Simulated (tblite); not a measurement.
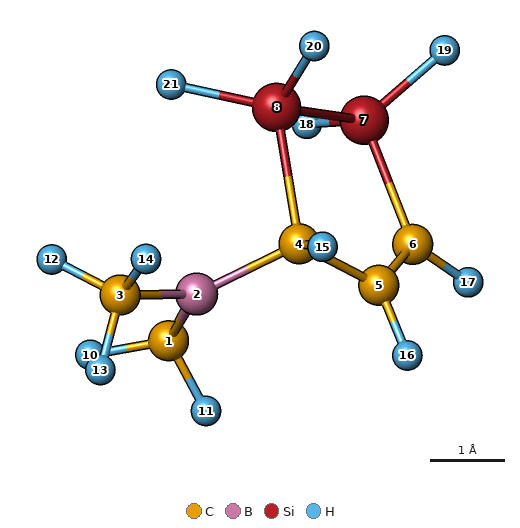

Fig. 1: The structure as given in the input (ball-and-stick view, seen at a tilt; atoms are numbered from 1 in the order of the input).

**C5H13BSi2: frequency calculation**

System: C5H13BSi2.
Method: GFN2-xTB harmonic vibrations, gas phase (tblite 0.8.0).

It belongs to a series of runs on one base structure; here: H on C replaced by BMe2.

**The input**
```
{"job": {"kind": "ir", "xc": "GFN2-xTB", "basis": "xTB"}, "charge": 0, "multiplicity": 1}
C     -1.391933    -1.326815    -0.398778
B     -1.260789     0.115431     0.232741
C     -2.469171     1.129369     0.147720
C      0.087495     0.550543     0.897224
C      0.875856    -0.568314     1.490166
C      1.944437    -1.134046     0.930266
Si     2.601994    -0.393069    -0.665442
Si     1.101972     1.355468    -0.554459
H     -0.489783    -1.617968    -0.935935
H     -2.238143    -1.438675    -1.073482
H     -1.516733    -2.068096     0.391918
H     -2.768581     1.290355    -0.887646
H     -3.347954     0.724401     0.649702
H     -2.263303     2.104055     0.585196
H     -0.085385     1.305868     1.668960
H      0.492351    -0.938582     2.437330
H      2.416737    -1.975207     1.419215
H      2.458052    -1.315350    -1.802769
H      4.036886    -0.091530    -0.560660
H      1.553663     2.679011    -0.094514
H      0.253413     1.630095    -1.722521
```

The first line tells a small driver script what to run in tblite; the rest is the geometry in Å.

Command:
```bash
OMP_NUM_THREADS=1 python <driver script> task.json out
```

**Log**
```
mode    cm-1     km/mol
  1      49.9      0.19
  2      52.5      0.32
  3      58.3      0.06
  4      76.1      1.72
  5     115.1      0.07
  6     161.5      0.16
  7     251.4      2.28
  8     285.9      0.07
  9     306.9     11.90
 10     345.2     24.10
 11     373.3      1.90
 12     421.1      2.96
 13     444.5      2.50
 14     469.4      9.12
 15     527.4     22.37
 16     540.3     20.84
 17     561.5     96.15
 18     583.5    349.66
 19     640.8     64.45
 20     680.7     65.41
 21     711.7     23.85
 22     734.8      2.70
 23     775.9     25.66
 24     796.9     95.75
 25     809.1    229.91
 26     834.4    160.22
 27     861.4      3.14
 28     874.7    164.16
 29     891.9     10.58
 30     928.3      2.38
 31    1005.1     32.12
 32    1028.4    107.05
 33    1128.0    136.32
 34    1168.9    147.52
 35    1185.1    100.53
 36    1262.8     97.12
 37    1323.8      6.12
 38    1389.4     34.79
 39    1395.6     18.64
 40    1492.2      1.17
 41    1494.2      0.25
 42    1495.2      0.36
 43    1501.9      1.46
 44    1629.3    105.83
 45    2156.5      2.73
 46    2175.7    835.15
 47    2187.3    191.60
 48    2195.2    329.90
 49    2929.0     38.64
 50    2988.0     38.33
 51    2990.7     39.26
 52    2997.9     51.89
 53    3010.0     15.51
 54    3012.8     48.72
 55    3027.3     21.12
 56    3028.3     60.95
 57    3046.7     66.37
```

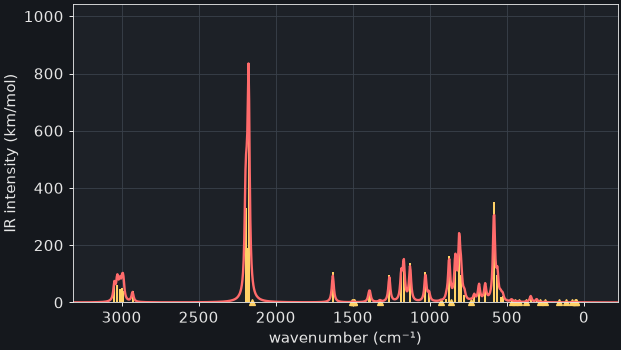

Fig. 2: Harmonic infrared spectrum, unscaled: sticks (degenerate modes added up, dark ones marked on the axis) with a Lorentzian envelope of 16 cm⁻¹ full width, scaled to the tallest stick. 57 modes from 50 to 3047 cm⁻¹, none imaginary. The strongest line is at 2176 cm⁻¹ (835 km/mol).

**Key numbers**

| quantity | value |
| --- | --- |
| outcome | converged |
| total energy | −597.6901 eV |
| zero-point energy | 99.2260 kcal/mol |
| hardware | 1 CPU thread, shared host |
| wall time | 0.9 s |
| peak memory | 0.18 GiB |

Hardware: one thread of Arm Neoverse V2. The machine was shared with other jobs.
